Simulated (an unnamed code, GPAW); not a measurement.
# CO in line between two Ti chains: relaxation, then transmission at several levels

Aim: the conductance of CO in line between two Ti chains after relaxation, and whether geometry, basis or functional moves it most.

Calculated with GPAW 26.7.0 and the unnamed code; unnamed-code plane waves; relaxation of the junction with the lead ends held; PAW set soft_1, in the first sound run; inputs show where later runs differ.

### 1. Starting point

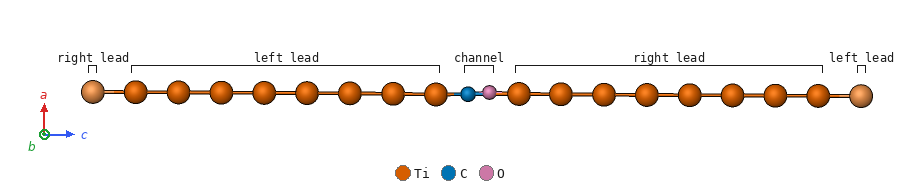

The starting structure, seen from the side, with the c axis across the page (titanium orange, carbon blue, oxygen pink). Some periodic images of atoms are drawn too.

The cell holds 18 atoms: 16 Ti, 1 C and 1 O. Its edges and angles: a = 9.000 Å, b = 9.000 Å, c = 38.948 Å, α = 90.0°, β = 90.0°, γ = 90.0°. Regions: left lead, 8 atoms (8 Ti); channel, 2 atoms (1 C and 1 O); right lead, 8 atoms (8 Ti). Vacuum lies along a and b. The structure is stacked along c, and the current runs across the ab planes.

### 2. Relaxing the atoms

Transmission follows bond lengths closely, so the atoms between the held lead ends are relaxed first, from a slightly shaken start that lets symmetry break.

Contents of input.yaml:

```yaml
crystal:
  lattice:
    - [9.0, 0.0, 0.0]
    - [0.0, 9.0, 0.0]
    - [0.0, 0.0, 38.9481]
  atoms:
    - { symbol: Ti, position: [0.5, 0.5, 0.0295264724] }
    - { symbol: Ti, position: [0.5, 0.5, 0.0885794172] }
    - { symbol: Ti, position: [0.5, 0.5, 0.147632362] }
    - { symbol: Ti, position: [0.5, 0.5, 0.2066853069] }
    - { symbol: Ti, position: [0.5, 0.5, 0.2657382517] }
    - { symbol: Ti, position: [0.5, 0.5, 0.3247911965] }
    - { symbol: Ti, position: [0.4985588666, 0.4962330108, 0.3843631733] }
    - { symbol: Ti, position: [0.4963072847, 0.5067130519, 0.4436088888] }
    - { symbol: C, position: [0.4988024569, 0.5019017191, 0.4877631431] }
    - { symbol: O, position: [0.5094465647, 0.4969224511, 0.5171254108] }
    - { symbol: Ti, position: [0.5017258021, 0.4990681632, 0.5579441859] }
    - { symbol: Ti, position: [0.5016892477, 0.5035874695, 0.6157507819] }
    - { symbol: Ti, position: [0.5, 0.5, 0.6752088035] }
    - { symbol: Ti, position: [0.5, 0.5, 0.7342617483] }
    - { symbol: Ti, position: [0.5, 0.5, 0.7933146931] }
    - { symbol: Ti, position: [0.5, 0.5, 0.852367638] }
    - { symbol: Ti, position: [0.5, 0.5, 0.9114205828] }
    - { symbol: Ti, position: [0.5, 0.5, 0.9704735276] }
kpoints:
  mp_grid: { grid: [1, 1, 2] }
hamiltonian:
  xc: pbe
  pseudopotentials: { kind: paw, paw: { folder: soft_1 } }
scf:
  occupations: { method: fermi_dirac, width: 0.1 }
relax:
  f_tol: 0.03
  max_steps: 80
  constraints: [{ sites: [0, 1, 2, 3, 4, 5, 12, 13, 14, 15, 16, 17] }]
```

Command:

```bash
dft run input.yaml --threads 4 --pin off --max-ram 8192MiB --backend cpu --events-out ev --progress --plain --runs-dir out
```

Numbers of over 12 decimals in the logs are rounded to 6 here.

What it wrote:

```text
Engine: dft, x86_64-unknown-linux-gnu
Pseudopotentials: kind: paw
Pseudopotential: Ti, paw, valence charge 12, recommended cutoff 420 eV (normal), soft_1/Ti.paw
Pseudopotential: C, paw, valence charge 4, recommended cutoff 420 eV (normal), soft_1/C.paw
Pseudopotential: O, paw, valence charge 6, recommended cutoff 420 eV (normal), soft_1/O.paw
Functional definition: PBE
  parameter kappa = 0.804
  parameter beta = 0.066725
  exchange = pbe_x(kappa = kappa, mu = beta*pi^2/3)
  correlation = pbe_c(beta = beta)
Crystal: 18 atoms, lattice volume = 3154.796 Å³
Basis set: ecut = 420 eV, 61583 PW (Γ), exchange–correlation on 128×128×540 points (8 copies of the dense FFT grid, shifted against one another)
Bands: 122, of which v1, the nominal top of the filled ones, is band 101 counted from 1 (100 counted from 0)
Symmetry: 1 space group operations
Space group: P1 (ITA 1), of the structure as read, at distance tolerance 1.5e-4 Å
k-points: 2
Non-local potential: Ti, projectors of the file, l = 0: 3, l = 1: 2, l = 2: 3, l = 3: 1
Non-local potential: C, projectors of the file, l = 0: 2, l = 1: 2, l = 2: 1
Non-local potential: O, projectors of the file, l = 0: 2, l = 1: 2, l = 2: 1
PAW form: soft (Blöchl's): semilocal exchange-correlation on the pseudo side does not see the compensation charge
PAW one-centre angular grid: Ti, 590 points (default); XC on 64 Gauss nodes
PAW one-centre angular grid: C, 110 points (default); XC on 64 Gauss nodes
PAW one-centre angular grid: O, 110 points (default); XC on 64 Gauss nodes
Initial density: superposition of atomic densities (neutral atoms: chi_scale 0, normalization atom)
Initial wavefunctions: pseudopotential atomic-orbital guess
Functional: x = pbe(κ = 0.804, μ = 0.219515), c = pbe(β = 0.066725)
SCF iter   1: F=—  HF=-40780.679369 eV  |F-HF|=—  |Δ(HF+E_count)|=         —  Δρ=4.62e-2  dr2=1.06e2  ethr=3.10e-3  ⟨swp⟩=7.5  Hψ=1962  notcnv=0
automatic band count: the SCF goes on with 143 bands, as 122 were too few: the levels above may hold too much charge
preconditioner: auto → LDOS  [metal: Δε(μ)=0.027 eV  Ē_g=2.398 eV  σ=0.100 eV  W_gap=0.07  n_scr=288 (ndim 8)  ℏωp=5.4 eV  f_vac=0.659  D(μ)=36.40/eV (n_scr^D=148)  β→1.0]
SCF iter   2: F=—  HF=-40761.824895 eV  |F-HF|=—  |Δ(HF+E_count)|=    1.89e1  Δρ=5.35e-2  dr2=1.96e2  ethr=3.10e-3  ⟨swp⟩=16.0  Hψ=1940  notcnv=0  defer=1
SCF iter   3: F=—  HF=-40753.734571 eV  |F-HF|=—  |Δ(HF+E_count)|=    8.09e0  Δρ=1.27e-2  dr2=1.45e1  ethr=3.10e-3  ⟨swp⟩=14.0  Hψ=1421  notcnv=0
SCF iter   4: F=—  HF=-40752.694663 eV  |F-HF|=—  |Δ(HF+E_count)|=    1.04e0  Δρ=6.89e-3  dr2=4.26e0  ethr=3.10e-3  ⟨swp⟩=6.0  Hψ=820  notcnv=0
SCF iter   5: F=—  HF=-40752.438844 eV  |F-HF|=—  |Δ(HF+E_count)|=   2.56e-1  Δρ=5.98e-3  dr2=2.14e0  ethr=2.11e-3  ⟨swp⟩=13.0  Hψ=1034  notcnv=0
SCF iter   6: F=—  HF=-40752.262169 eV  |F-HF|=—  |Δ(HF+E_count)|=   1.77e-1  Δρ=3.78e-3  dr2=2.04e0  ethr=1.06e-3  ⟨swp⟩=9.5  Hψ=772  notcnv=0  defer=1
SCF iter   7: F=—  HF=-40752.250486 eV  |F-HF|=—  |Δ(HF+E_count)|=   1.17e-2  Δρ=1.15e-3  dr2=8.37e-2  ethr=1.01e-3  ⟨swp⟩=1.0  Hψ=330  notcnv=0
SCF iter   8: F=—  HF=-40752.252354 eV  |F-HF|=—  |Δ(HF+E_count)|=   1.87e-3  Δρ=8.23e-4  dr2=9.30e-2  ethr=4.14e-5  ⟨swp⟩=2.0  Hψ=331  notcnv=0
SCF iter   9: F=—  HF=-40752.252289 eV  |F-HF|=—  |Δ(HF+E_count)|=   6.45e-5  Δρ=4.92e-4  dr2=2.38e-2  ethr=4.14e-5  ⟨swp⟩=1.0  Hψ=286  notcnv=0
SCF iter  10: F=—  HF=-40752.251896 eV  |F-HF|=—  |Δ(HF+E_count)|=   3.94e-4  Δρ=1.73e-4  dr2=2.32e-3  ethr=1.18e-5  ⟨swp⟩=1.0  Hψ=286  notcnv=0
SCF iter  11: F=—  HF=-40752.251875 eV  |F-HF|=—  |Δ(HF+E_count)|=   2.05e-5  Δρ=7.61e-5  dr2=7.54e-4  ethr=1.15e-6  ⟨swp⟩=3.0  Hψ=470  notcnv=0
SCF iter  12: F=—  HF=-40752.251893 eV  |F-HF|=—  |Δ(HF+E_count)|=   1.80e-5  Δρ=2.49e-5  dr2=3.94e-5  ethr=3.73e-7  ⟨swp⟩=2.0  Hψ=291  notcnv=0
SCF iter  13: F=-40752.251892 eV  HF=-40752.251897 eV  |F-HF|=5.28e-6  |Δ(HF+E_count)|=   3.64e-6  Δρ=8.46e-6  dr2=7.07e-6  ethr=1.11e-8  ⟨swp⟩=6.0  Hψ=845  notcnv=0
SCF 1 converged in 13 iterations: F = -40752.251892 eV  dr2 = 7.07e-6
  greatest PAW one-centre occupation: 0.999 electrons in one spin orbital (limit 2), on the Ti atom at site 10 (counted from 0), in its partial waves of l = 0
relax step   1: F+E_penalty+E_count = -40752.25189175 eV  Δ(F+E_penalty+E_count) = +0.000e0 eV  max|allowed force component| = 1.140e1 eV/Å  Δτ_max = 0.0000 Å  (13 SCF iters, dr2 threshold 2.25e-5 eV, accepted)
Bands: 143, of which v1, the nominal top of the filled ones, is band 101 counted from 1 (100 counted from 0)
Initial density: handed on by an earlier stage of this run
Initial wavefunctions: those handed on with the density
SCF iter   1: F=—  HF=-40754.402018 eV  |F-HF|=—  |Δ(HF+E_count)|=         —  Δρ=1.10e-2  dr2=1.77e1  ethr=3.10e-3  ⟨swp⟩=6.0  Hψ=728  notcnv=0
preconditioner: auto → LDOS  [metal: Δε(μ)=0.003 eV  Ē_g=2.074 eV  σ=0.100 eV  W_gap=0.01  n_scr=288 (ndim 8)  ℏωp=5.5 eV  f_vac=0.694  D(μ)=60.69/eV (n_scr^D=346)  β→1.0]
SCF iter   2: F=—  HF=-40754.028170 eV  |F-HF|=—  |Δ(HF+E_count)|=   3.74e-1  Δρ=4.84e-3  dr2=1.58e0  ethr=3.10e-3  ⟨swp⟩=2.0  Hψ=570  notcnv=0
SCF iter   3: F=—  HF=-40753.952950 eV  |F-HF|=—  |Δ(HF+E_count)|=   7.52e-2  Δρ=3.30e-3  dr2=7.69e-1  ethr=7.83e-4  ⟨swp⟩=2.0  Hψ=540  notcnv=0
SCF iter   4: F=—  HF=-40753.913686 eV  |F-HF|=—  |Δ(HF+E_count)|=   3.93e-2  Δρ=1.30e-3  dr2=1.24e-1  ethr=3.81e-4  ⟨swp⟩=2.0  Hψ=288  notcnv=0
SCF iter   5: F=—  HF=-40753.909511 eV  |F-HF|=—  |Δ(HF+E_count)|=   4.18e-3  Δρ=6.74e-4  dr2=3.57e-2  ethr=6.14e-5  ⟨swp⟩=1.5  Hψ=287  notcnv=0
SCF iter   6: F=—  HF=-40753.908379 eV  |F-HF|=—  |Δ(HF+E_count)|=   1.13e-3  Δρ=2.28e-4  dr2=5.53e-3  ethr=1.77e-5  ⟨swp⟩=2.0  Hψ=360  notcnv=0
SCF iter   7: F=—  HF=-40753.908445 eV  |F-HF|=—  |Δ(HF+E_count)|=   6.68e-5  Δρ=1.16e-4  dr2=1.14e-3  ethr=2.74e-6  ⟨swp⟩=2.0  Hψ=292  notcnv=0
SCF iter   8: F=—  HF=-40753.908408 eV  |F-HF|=—  |Δ(HF+E_count)|=   3.73e-5  Δρ=4.41e-5  dr2=1.43e-4  ethr=5.64e-7  ⟨swp⟩=2.0  Hψ=298  notcnv=0
SCF iter   9: F=-40753.908374 eV  HF=-40753.908408 eV  |F-HF|=3.33e-5  |Δ(HF+E_count)|=   5.87e-7  Δρ=2.22e-5  dr2=4.00e-5  ethr=4.95e-8  ⟨swp⟩=3.0  Hψ=908  notcnv=0
SCF 2 converged in 9 iterations: F = -40753.908374 eV  dr2 = 4.00e-5
relax step   2: F+E_penalty+E_count = -40753.90837430 eV  Δ(F+E_penalty+E_count) = -1.656e0 eV  max|allowed force component| = 5.582e0 eV/Å  Δτ_max = 0.1448 Å  (9 SCF iters, dr2 threshold 1.00e-4 eV, accepted)
SCF iter   1: F=—  HF=-40755.028522 eV  |F-HF|=—  |Δ(HF+E_count)|=         —  Δρ=1.11e-2  dr2=1.90e1  ethr=3.10e-3  ⟨swp⟩=6.0  Hψ=778  notcnv=0
[...]
relax step   7: F+E_penalty+E_count = -40755.74387519 eV  Δ(F+E_penalty+E_count) = -1.711e-1 eV  max|allowed force component| = 1.085e0 eV/Å  Δτ_max = 0.1997 Å  (9 SCF iters, dr2 threshold 1.00e-4 eV, accepted)
relax step   8: F+E_penalty+E_count = -40755.90352597 eV  Δ(F+E_penalty+E_count) = -1.597e-1 eV  max|allowed force component| = 5.982e-1 eV/Å  Δτ_max = 0.1911 Å  (9 SCF iters, dr2 threshold 1.00e-4 eV, accepted)
relax step   9: F+E_penalty+E_count = -40756.05756629 eV  Δ(F+E_penalty+E_count) = -1.540e-1 eV  max|allowed force component| = 5.605e-1 eV/Å  Δτ_max = 0.1957 Å  (9 SCF iters, dr2 threshold 1.00e-4 eV, accepted)
relax step  10: F+E_penalty+E_count = -40756.15313716 eV  Δ(F+E_penalty+E_count) = -9.557e-2 eV  max|allowed force component| = 6.005e-1 eV/Å  Δτ_max = 0.1946 Å  (9 SCF iters, dr2 threshold 9.55e-5 eV, accepted)
relax step  11: F+E_penalty+E_count = -40756.22623857 eV  Δ(F+E_penalty+E_count) = -7.310e-2 eV  max|allowed force component| = 3.019e-1 eV/Å  Δτ_max = 0.1998 Å  (10 SCF iters, dr2 threshold 1.00e-4 eV, accepted)
relax step  12: F+E_penalty+E_count = -40756.24379587 eV  Δ(F+E_penalty+E_count) = -1.756e-2 eV  max|allowed force component| = 3.800e-1 eV/Å  Δτ_max = 0.1914 Å  (11 SCF iters, dr2 threshold 2.30e-5 eV, accepted)
relax step  13: F+E_penalty+E_count = -40756.23582730 eV  Δ(F+E_penalty+E_count) = +7.969e-3 eV  max|allowed force component| = 3.774e-1 eV/Å  Δτ_max = 0.1999 Å  (10 SCF iters, dr2 threshold 3.65e-5 eV, rejected (line search))
relax step  14: F+E_penalty+E_count = -40756.26078092 eV  Δ(F+E_penalty+E_count) = -1.699e-2 eV  max|allowed force component| = 8.178e-2 eV/Å  Δτ_max = 0.0999 Å  (13 SCF iters, accepted)
relax step  15: F+E_penalty+E_count = -40756.26145594 eV  Δ(F+E_penalty+E_count) = -6.750e-4 eV  max|allowed force component| = 3.191e-1 eV/Å  Δτ_max = 0.1000 Å  (12 SCF iters, accepted)
relax step  16: F+E_penalty+E_count = -40756.26413461 eV  Δ(F+E_penalty+E_count) = -2.679e-3 eV  max|allowed force component| = 3.353e-2 eV/Å  Δτ_max = 0.0346 Å  (9 SCF iters, dr2 threshold 6.36e-6 eV, accepted)
relax step  17: F+E_penalty+E_count = -40756.26412436 eV  Δ(F+E_penalty+E_count) = +1.025e-5 eV  max|allowed force component| = 4.662e-2 eV/Å  Δτ_max = 0.0334 Å  (11 SCF iters, rejected (line search))
relax step  18: F+E_penalty+E_count = -40756.26413870 eV  Δ(F+E_penalty+E_count) = -4.090e-6 eV  max|allowed force component| = 3.334e-2 eV/Å  Δτ_max = 0.0000 Å  (11 SCF iters, accepted)
relax step  19: F+E_penalty+E_count = -40756.26412296 eV  Δ(F+E_penalty+E_count) = +1.574e-5 eV  max|allowed force component| = 4.803e-2 eV/Å  Δτ_max = 0.0349 Å  (11 SCF iters, rejected (line search))
SCF iter   1: F=—  HF=-40756.270721 eV  |F-HF|=—  |Δ(HF+E_count)|=         —  Δρ=1.23e-3  dr2=9.95e-2  ethr=2.65e-4  ⟨swp⟩=2.0  Hψ=595  notcnv=0
preconditioner: auto → LDOS  [metal: Δε(μ)=0.008 eV  Ē_g=2.177 eV  σ=0.100 eV  W_gap=0.02  n_scr=288 (ndim 8)  ℏωp=5.5 eV  f_vac=0.695  D(μ)=59.59/eV (n_scr^D=346)  β→1.0]
SCF iter   2: F=—  HF=-40756.267020 eV  |F-HF|=—  |Δ(HF+E_count)|=   3.70e-3  Δρ=8.42e-4  dr2=3.79e-2  ethr=4.92e-5  ⟨swp⟩=2.0  Hψ=485  notcnv=0
SCF iter   3: F=—  HF=-40756.264640 eV  |F-HF|=—  |Δ(HF+E_count)|=   2.38e-3  Δρ=3.75e-4  dr2=1.06e-2  ethr=1.88e-5  ⟨swp⟩=2.0  Hψ=358  notcnv=0
SCF iter   4: F=—  HF=-40756.264246 eV  |F-HF|=—  |Δ(HF+E_count)|=   3.94e-4  Δρ=2.02e-4  dr2=2.66e-3  ethr=5.25e-6  ⟨swp⟩=2.0  Hψ=320  notcnv=0
SCF iter   5: F=—  HF=-40756.264109 eV  |F-HF|=—  |Δ(HF+E_count)|=   1.37e-4  Δρ=1.07e-4  dr2=7.11e-4  ethr=1.32e-6  ⟨swp⟩=2.0  Hψ=344  notcnv=0
SCF iter   6: F=—  HF=-40756.264076 eV  |F-HF|=—  |Δ(HF+E_count)|=   3.30e-5  Δρ=5.78e-5  dr2=2.36e-4  ethr=3.52e-7  ⟨swp⟩=2.0  Hψ=366  notcnv=0
SCF iter   7: F=—  HF=-40756.264018 eV  |F-HF|=—  |Δ(HF+E_count)|=   5.78e-5  Δρ=1.73e-5  dr2=1.85e-5  ethr=1.17e-7  ⟨swp⟩=2.0  Hψ=346  notcnv=0
SCF iter   8: F=—  HF=-40756.264358 eV  |F-HF|=—  |Δ(HF+E_count)|=   3.39e-4  Δρ=7.78e-6  dr2=3.08e-6  ethr=9.18e-9  ⟨swp⟩=2.0  Hψ=501  notcnv=0
SCF iter   9: F=—  HF=-40756.264358 eV  |F-HF|=—  |Δ(HF+E_count)|=   5.08e-7  Δρ=3.48e-6  dr2=6.87e-7  ethr=1.53e-9  ⟨swp⟩=2.0  Hψ=354  notcnv=0
SCF iter  10: F=—  HF=-40756.264358 eV  |F-HF|=—  |Δ(HF+E_count)|=   1.09e-7  Δρ=1.56e-6  dr2=1.49e-7  ethr=3.40e-10  ⟨swp⟩=2.0  Hψ=366  notcnv=0
SCF iter  11: F=-40756.264358 eV  HF=-40756.264358 eV  |F-HF|=1.89e-9  |Δ(HF+E_count)|=   3.31e-8  Δρ=7.51e-7  dr2=3.09e-8  ethr=4.95e-11  ⟨swp⟩=4.0  Hψ=767  notcnv=0
SCF 20 converged in 11 iterations: F = -40756.264358 eV  dr2 = 3.09e-8
relax step  20: F+E_penalty+E_count = -40756.26435831 eV  Δ(F+E_penalty+E_count) = -2.196e-4 eV  max|allowed force component| = 1.683e-2 eV/Å  Δτ_max = 0.0174 Å  (11 SCF iters, accepted)
SCF converged after 11 iterations
Free energy (F): -40756.264358 eV
Harris-Foulkes:  -40756.264358 eV  (|F-HF|=1.89e-9)
Internal energy: -40754.389007 eV  (E = F + TS)
E sigma→0 (E₀):  -40755.326683 eV
Entropy (-TS):   -1.875351 eV (-104.186 meV/atom)
Fermi energy:    -1.805771 eV
--- Per-component energies (eV) ---
  E_band       = -5510.382074
  E_kinetic    = 4797.162166
  E_local      = -48600.729379  (includes V_loc(G=0)·N_el)
  E_nonlocal   = 1114.683994
  E_hartree    = 21247.180202
  E_xc         = -1932.573007
  E_vxc        = -2415.457426  (∫ρ·V_xc dr)
  E_paw        = -16979.394207  (= ΣΔE_a)
  E_vpaw       = -2900.403514  (= ΣTr[D̂ρ^β])
  E_aug_tail   = -0.000481  (compensation charges beyond the density's cutoff)
  E_ewald      = -400.718295
  E_smearing   = -1.875351  (= −TS)
  E_closure    = -0.000000  (closes the sum)
  Σ components = -40756.264358   (vs F -40756.264358, Δ=0.00e0)
--- Forces (eV/Å), atoms counted from 1 ---
  atom   1  Ti    -0.00145445    -0.00007795    -0.01954531
  atom   2  Ti    -0.00048110     0.00163766     0.05373988
  atom   3  Ti    -0.00101939     0.01007546    -0.04396056
  atom   4  Ti    -0.00673697     0.02203982     0.03186352
  atom   5  Ti     0.02017470    -0.21518623    -0.09336127
  atom   6  Ti    -0.01853630     0.20895230     0.22163678
  atom   7  Ti     0.00789454     0.00015036     0.00115906
  atom   8  Ti    -0.00284540     0.00026443    -0.00188294
  atom   9  C      0.00475572    -0.00611376     0.01682587
  atom  10  O     -0.00183352     0.00073180    -0.01655324
  atom  11  Ti    -0.00054584     0.00009836    -0.00551951
  atom  12  Ti     0.00061352    -0.00005032     0.00023878
  atom  13  Ti    -0.00160239    -0.02583943     1.38294305
  atom  14  Ti     0.00065499     0.00484420    -2.11267367
  atom  15  Ti    -0.00173807    -0.00165340     0.88142166
  atom  16  Ti     0.00275013     0.00180735    -0.44780330
  atom  17  Ti    -0.00281713    -0.00090128     0.22958938
  atom  18  Ti     0.00275061    -0.00082409    -0.07817987
  max |Σ_I F_I| component: 6.17e-5 eV/Å
--- Relaxed structure (20 steps of the walk, 17 accepted, 0 SCFs on fresh bases) ---
  F+E_penalty+E_count = -40756.26435831 eV   max|allowed force component| = 1.683e-2 eV/Å
  atoms:
    - { symbol: Ti, position: [0.5, 0.5, 0.0295264724] }
    - { symbol: Ti, position: [0.5, 0.5, 0.0885794172] }
    - { symbol: Ti, position: [0.5, 0.5, 0.147632362] }
    - { symbol: Ti, position: [0.5, 0.5, 0.2066853069] }
    - { symbol: Ti, position: [0.5, 0.5, 0.2657382517] }
    - { symbol: Ti, position: [0.5, 0.5, 0.3247911965] }
    - { symbol: Ti, position: [0.513121, 0.365578, 0.371094] }
    - { symbol: Ti, position: [0.468941, 0.508833, 0.408525] }
    - { symbol: C, position: [0.490593, 0.470705, 0.459158] }
    - { symbol: O, position: [0.498246, 0.466669, 0.490326] }
    - { symbol: Ti, position: [0.496255, 0.478338, 0.544852] }
    - { symbol: Ti, position: [0.497860, 0.486661, 0.592807] }
    - { symbol: Ti, position: [0.5, 0.5, 0.6752088035] }
    - { symbol: Ti, position: [0.5, 0.5, 0.7342617483] }
    - { symbol: Ti, position: [0.5, 0.5, 0.793315] }
    - { symbol: Ti, position: [0.5, 0.5, 0.852368] }
    - { symbol: Ti, position: [0.5, 0.5, 0.911421] }
    - { symbol: Ti, position: [0.5, 0.5, 0.9704735276] }
```

Wall time 3.9 min (4 threads of Intel Xeon Platinum 8375C at 2.90GHz (Ice Lake), shared host); peak memory 4.7 GiB.

This run has no spin polarisation, although Ti can carry a moment.

Relaxation path:

| step | energy less that of the first step (eV) | largest force component (eV/Å) |
| --- | --- | --- |
| 1 | 0.0000 | 11.3977 |
| 2 | -1.6565 | 5.5823 |
| 3 | -2.3346 | 2.4603 |
| 4 | -2.8050 | 2.2414 |
| 5 | -3.0821 | 1.3268 |
| 6 | -3.3209 | 0.7748 |
| 7 | -3.4920 | 1.0852 |
| 8 | -3.6516 | 0.5982 |
| 9 | -3.8057 | 0.5605 |
| 10 | -3.9012 | 0.6005 |
| 11 | -3.9743 | 0.3019 |
| 12 | -3.9919 | 0.3800 |
| 13 | -3.9839 | 0.3774 |
| 14 | -4.0089 | 0.0818 |
| 15 | -4.0096 | 0.3191 |
| 16 | -4.0122 | 0.0335 |
| 17 | -4.0122 | 0.0466 |
| 18 | -4.0122 | 0.0333 |
| 19 | -4.0122 | 0.0480 |
| 20 | -4.0125 | 0.0168 |

Relaxation steps 13, 17, 19 were tried and not accepted.

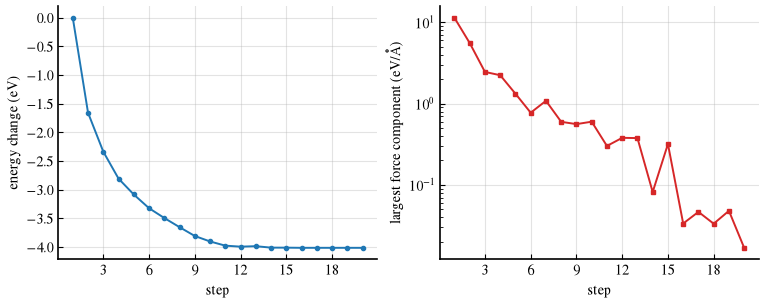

Energy and largest force along the relaxation.

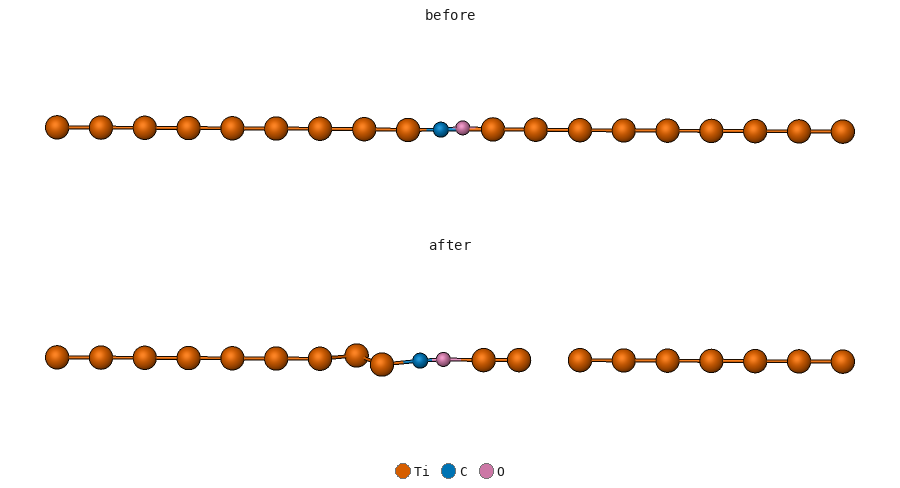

Before and after, at one scale.

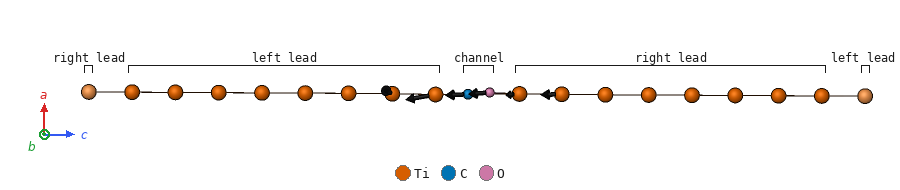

Displacements in the relaxation, scaled; the longest in the cell stands for 1.39 Å. Some periodic images of atoms are drawn too.

The atoms that moved most (Å):

| atom | dx | dy | dz | length |
| --- | --- | --- | --- | --- |
| Ti8 | -0.246 | 0.019 | -1.366 | 1.389 |
| Ti7 | 0.131 | -1.176 | -0.517 | 1.291 |
| C9 | -0.074 | -0.281 | -1.114 | 1.151 |
| O10 | -0.101 | -0.272 | -1.044 | 1.083 |
| Ti12 | -0.034 | -0.152 | -0.894 | 0.907 |
| Ti11 | -0.049 | -0.187 | -0.510 | 0.545 |

This step gave:

```
free energy         : -40756.2644 eV
smearing term TS    : 1.875 eV
symmetry operations : 1
```

The relaxation lowered the energy of the cell by 4.01 eV.

(Continued in part 2 of 3.)

[Logs are printed without paths, hosts, clocks, repeated set-up lines and the standing remarks that a program may print on its own settings, such as how far it seeks lower states.]

[Hosts, paths, dates, database ids (printed as entryN), source tags and the programs' standing remarks are cut or masked in the printed files.]
